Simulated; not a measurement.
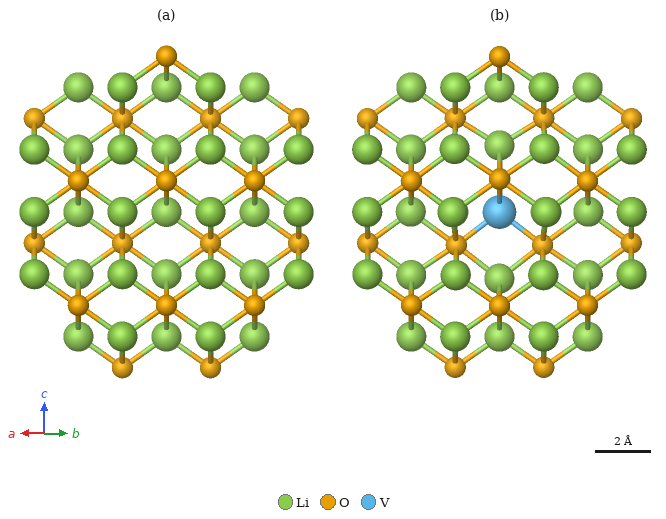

Left: perfect Li2O. Right: the same region with one point defect, after relaxing the atoms in a supercell of 96 sites. A ball-and-stick model of the atoms within 6.0 Å of one point, in a slice 5.0 Å thick across the line of sight, seen along [110].

Level of theory: DFT, PBEsol, PAW, plane waves. Set-up: plane-wave cutoff 420 eV; k-point mesh 1 × 1 × 1; mesh shifted by (0.25, 0.25, 0.25); collinear spin. Fermi-Dirac smearing of 0.01 eV. A uniform background neutralises the charged cell. The axes drawn are those of the host's conventional cell.

Question: What kind of defect was made?

Answer: A lithium atom is replaced by vanadium.

The charge state of the cell is +1.

Question: How does the lattice respond?

Answer: In the host the Li atom has 4 O at 1.98 Å, 6 Li at 2.29 Å; the V atom ends with 4 O at 1.99 to 2.00 Å. Of the host's atoms, a lithium atom moves furthest from its site, by 0.16 Å. The cell's net moment is 3.00 μB.

Limits of the set-up: the cell is charged, on a uniform background, and energies carry no finite-size correction.

Timing: the PBEsol relaxation behind this (96 atoms in its input) took 8.4 s of wall time on one NVIDIA GB200 GPU, with 8 threads of Arm Neoverse V2. The machine was shared, and the program was a development build.
